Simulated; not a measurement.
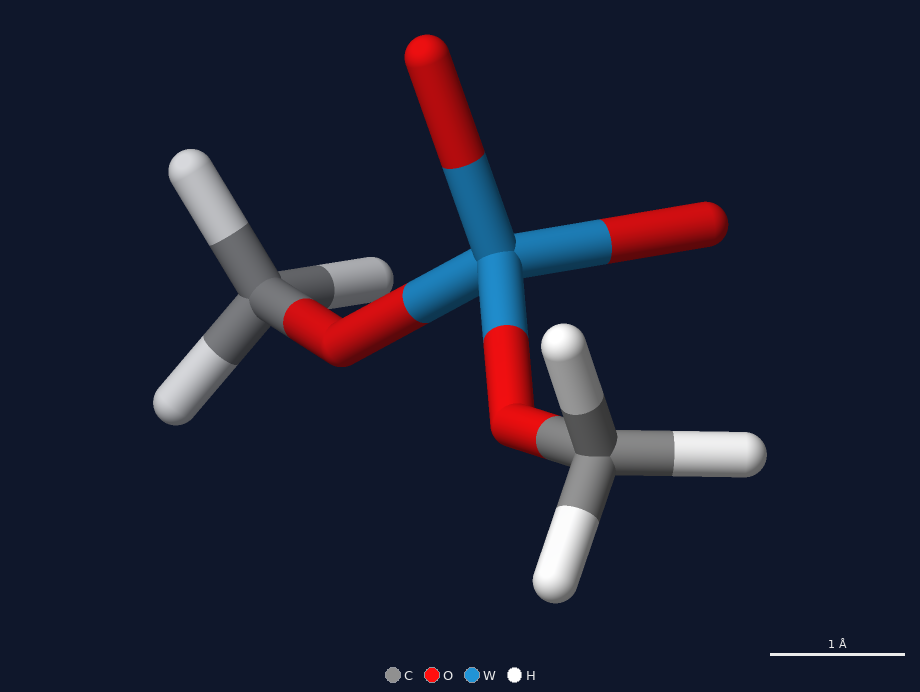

The structure as it stands in the input.

Input file:

```yaml
crystal:
  periodic: [false, false, false]
  atoms:
    - {symbol: C, position_ang: [0.423635, -2.615532, 1.289088]}
    - {symbol: O, position_ang: [0.220908, -1.508938, 0.445545]}
    - {symbol: W, position_ang: [-0.024626, 0.334770, 0.513468]}
    - {symbol: O, position_ang: [-1.421289, 0.713719, 1.423612]}
    - {symbol: O, position_ang: [1.294915, 1.078872, 1.305693]}
    - {symbol: O, position_ang: [-0.188344, 0.989551, -1.221083]}
    - {symbol: C, position_ang: [-0.389701, 2.193373, -1.919300]}
    - {symbol: H, position_ang: [-0.426742, -2.739474, 1.964627]}
    - {symbol: H, position_ang: [1.337020, -2.485170, 1.875279]}
    - {symbol: H, position_ang: [0.520770, -3.508139, 0.668099]}
    - {symbol: H, position_ang: [-1.341469, 2.646536, -1.630064]}
    - {symbol: H, position_ang: [-0.408435, 1.972027, -2.988161]}
    - {symbol: H, position_ang: [0.423659, 2.893705, -1.712302]}
basis:
  gaussian: {orbitals: def2-SVP}
hamiltonian: {xc: {name: PBE}, dispersion: d4}
md: {timestep: 0.5 fs, n_steps: 30, ensemble: nvt_langevin, temperature: 1000, initial_velocities: maxwell_boltzmann, friction: 0.01, seed: 408}
```

Command:

```sh
dft run in.yaml --threads 2 --pin off --events-out ev --progress --plain --max-ram 22528MiB --backend cpu
```

Result (its end):

```
mean field -12172.11749390 eV, -447.3170673432 hartree, gradient 1.5e-5 eV, S^2 0.000000; 0 other end points of the search recorded, 0 dependent functions left out
the calculation of the forces begins
reference -12172.11755815 eV, -447.3170697042 hartree; 32, 32 occupied and 114, 114 virtual orbitals, 1543 factors
1543 factors; their error is unknown
mean field -12172.11749390 eV, -447.3170673432 hartree, gradient 1.5e-5 eV, S^2 0.000000; 1 other end points of the search recorded, 0 dependent functions left out
the calculation of the forces begins
reference -12172.11755815 eV, -447.3170697042 hartree; 32, 32 occupied and 114, 114 virtual orbitals, 1543 factors
md step    30: t =    15.00 fs  T =   920.1 K  F+E_penalty+E_count = -12172.40211010 eV  E_kin = 1.546041 eV  (37 SCF iters, 13 dispersion substeps)
Total energy: -12172.40217434 eV, -447.3275291565 hartree
Atom 0 at     0.423235    -2.733523     1.196167 Å, force     0.332652     0.044707     0.850112 eV/Å
Atom 1 at     0.266664    -1.524946     0.451314 Å, force     0.049766    -0.960946    -0.087407 eV/Å
Atom 2 at    -0.017629     0.337309     0.506212 Å, force     1.421587    -1.359192     4.833417 eV/Å
Atom 3 at    -1.299772     0.805008     1.568818 Å, force    -0.709320    -0.186556    -0.370984 eV/Å
Atom 4 at     1.345727     0.968559     1.385582 Å, force    -0.023480    -0.044665    -0.706550 eV/Å
Atom 5 at    -0.108951     1.101687    -1.102602 Å, force    -0.553862     1.953158    -3.501205 eV/Å
Atom 6 at    -0.539538     2.123738    -1.968689 Å, force     2.400533     0.580556    -1.883598 eV/Å
Atom 7 at    -0.382019    -2.719747     2.040575 Å, force     1.363096    -0.349796    -0.884091 eV/Å
Atom 8 at     1.528079    -2.895229     1.571835 Å, force    -1.641114     0.736390    -0.117819 eV/Å
Atom 9 at     0.295550    -3.637883     0.544699 Å, force    -0.432847     0.447655    -0.018655 eV/Å
Atom 10 at    -1.518866     2.506156    -1.753061 Å, force    -1.237828     0.151993     0.427933 eV/Å
Atom 11 at    -0.490316     1.748984    -3.054992 Å, force    -0.260199     0.183904     1.093847 eV/Å
Atom 12 at     0.181983     3.039159    -1.977742 Å, force    -0.708982    -1.197210     0.365000 eV/Å
Dipole moment:    -0.153072    -0.325983    -0.772891 e Å
```

The run converged.

Timing: the run behind this (13 atoms in its input) needed 98 s (wall time) on 2 threads of AMD EPYC 7R13. The host was shared, and the program was a development build.
